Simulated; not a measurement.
# Honeycomb SnTe, 1 layers: how its atoms lie

Honeycomb SnTe, 1 layers; a = 4.180 Å in the plane. The atoms were relaxed with PBE with D3(BJ) dispersion.

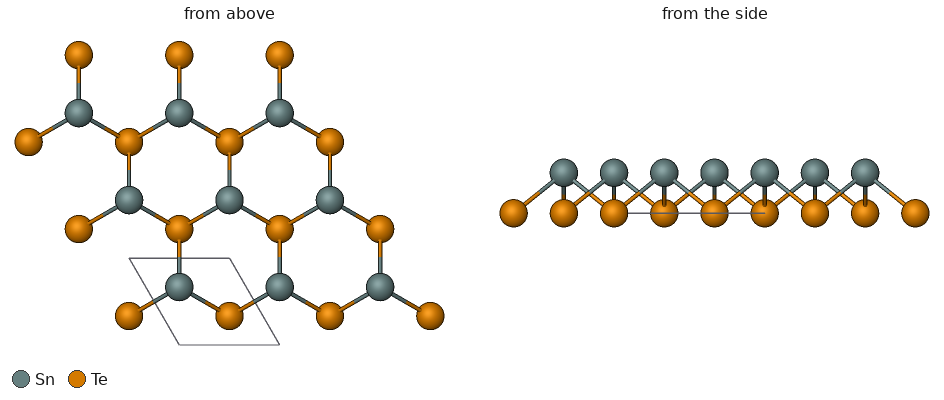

From bottom to top the planes hold Te, Sn, and the layer measures 1.68 Å from the lowest to the highest nuclei. Around each Sn lie three Te, 2.94 Å away.

The run (relaxation of atoms, PBE-D3(BJ), SnTe, 2 atoms, k-mesh 12×12×1, cutoff 420 eV) took 22 s on 2 threads of Arm Neoverse N1, shared host.
